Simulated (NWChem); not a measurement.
**CH$_{5}$BBrN: energy and gradient calculation**

The run: energy and gradient calculation of CH$_{5}$BBrN, SMILES CNBBr. Method and program: B3LYP/6-31G*, RKS (NWChem 7.3.0).

The geometry comes from this level: PBE0-D4/def2-TZVP.

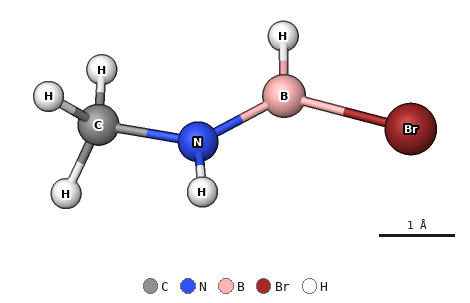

**Figure 1.** The structure as given in the input (ball-and-stick view, seen at a tilt). Bond lengths as drawn: B–Br 1.93 Å, B–H 1.19 Å, B–N 1.38 Å, C–H 1.09 Å, C–N 1.45 Å and H–N 1.01 Å.

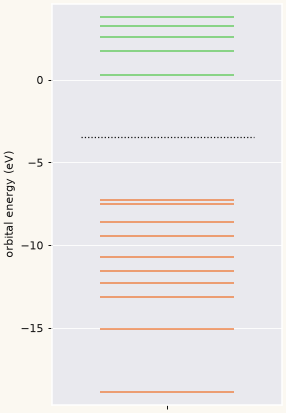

**Figure 2.** Orbital energies near the frontier; the dotted line parts filled from empty levels, and levels within 0.02 eV of each other stand side by side. Highest filled −7.25 eV, lowest empty 0.30 eV, 7.55 eV apart.

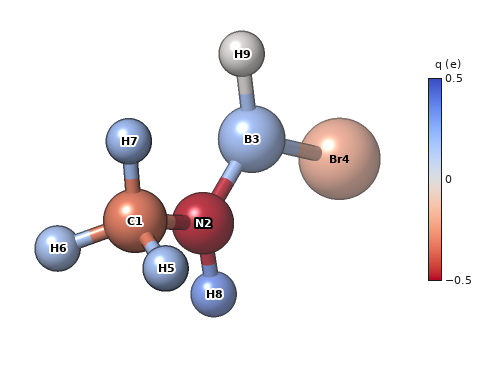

**Figure 3.** Mulliken charges, as the colour of each atom (ball-and-stick view, seen at a tilt; atoms are numbered from 1 in the order of the input). By element: C −0.31, N −0.48, B +0.21, Br −0.24 and H −0.01 to +0.33 e.

These pictures come from the run below.

**Input**
```python
from ase.io import read
from ase.calculators.nwchem import NWChem

mol = read('ch5bbrn.xyz')

calc = NWChem(
    label='ch5bbrn',
    theory='dft',
    memory='2200 mb',
    basis='6-31G*',
    dft={'xc': 'b3lyp', 'mult': '1', 'grid': 'fine', 'convergence': 'energy 1e-08', 'iterations': '100', 'mulliken': None},
)
mol.calc = calc

forces = mol.get_forces()
print(f"energy = {mol.get_potential_energy():.6f} eV")
print("forces (eV/A):")
for s, f in zip(mol.symbols, forces):
    print(f"{s:2s} {f[0]:10.5f} {f[1]:10.5f} {f[2]:10.5f}")
print("dipole (e A):", mol.get_dipole_moment().round(4))
```

**File ch5bbrn.xyz**
```
9
CH5BBrN B3LYP
C     -0.157000     1.196200    -0.036000
N     -0.386500    -0.220200     0.139000
B      0.536100    -1.220300    -0.080400
Br     0.029700    -3.063700     0.213000
H     -0.300600     1.741100     0.901300
H     -0.831400     1.618800    -0.786100
H      0.868000     1.354400    -0.369900
H     -1.314400    -0.465500     0.449900
H      1.644500    -0.987200    -0.447800
```

**File ch5bbrn.nwi**
```
title "ch5bbrn"

permanent_dir ch5bbrn

scratch_dir ch5bbrn

start ch5bbrn

geometry units angstrom nocenter noautosym noautoz
  C  -1.5700000000000000e-01 1.1961999999999999e+00 -3.5999999999999997e-02
  N  -3.8650000000000001e-01 -2.2020000000000001e-01 1.3900000000000001e-01
  B  5.3610000000000002e-01 -1.2202999999999999e+00 -8.0399999999999999e-02
  Br 2.9700000000000001e-02 -3.0636999999999999e+00 2.1299999999999999e-01
  H  -3.0059999999999998e-01 1.7411000000000001e+00 9.0129999999999999e-01
  H  -8.3140000000000003e-01 1.6188000000000000e+00 -7.8610000000000002e-01
  H  8.6799999999999999e-01 1.3544000000000000e+00 -3.6990000000000001e-01
  H  -1.3144000000000000e+00 -4.6550000000000002e-01 4.4990000000000002e-01
  H  1.6445000000000001e+00 -9.8719999999999997e-01 -4.4779999999999998e-01
end

memory 2200 mb

basis noprint
   * library 6-31G*
end

dft
  xc b3lyp
  mult 1
  grid fine
  convergence energy 1e-08
  iterations 100
  mulliken
end

task dft gradient
```

Launch command:
```bash
export ASE_NWCHEM_COMMAND="nwchem PREFIX.nwi > PREFIX.nwo"
python run.py
```

**The program's output**
```
energy = -73325.964313 eV
forces (eV/A):
C     0.04186    0.26297   -0.03152
N     0.00740   -0.09678    0.00442
B     0.31234    0.11544   -0.10742
Br   -0.09251   -0.41456    0.05919
H    -0.02113    0.07955    0.09852
H    -0.07744    0.06664   -0.07852
H     0.08346    0.02520   -0.02823
H    -0.22903   -0.03620    0.07508
H    -0.02499   -0.00226    0.00848
dipole (e A): [-0.2126  0.6485  0.0203]
```

**Summary**

```tsv
quantity	value
outcome	converged
total energy	−2694.679508 hartree
basis functions	90
largest force	0.429 eV/Å
HOMO	−7.25 eV
LUMO	0.30 eV
dipole moment	3.28 D
hardware	1 thread of Intel Xeon @ 2.50GHz (Skylake/Cascade Lake), 16 GiB of memory available, shared host
wall time	45 s
peak memory	0.12 GiB
```
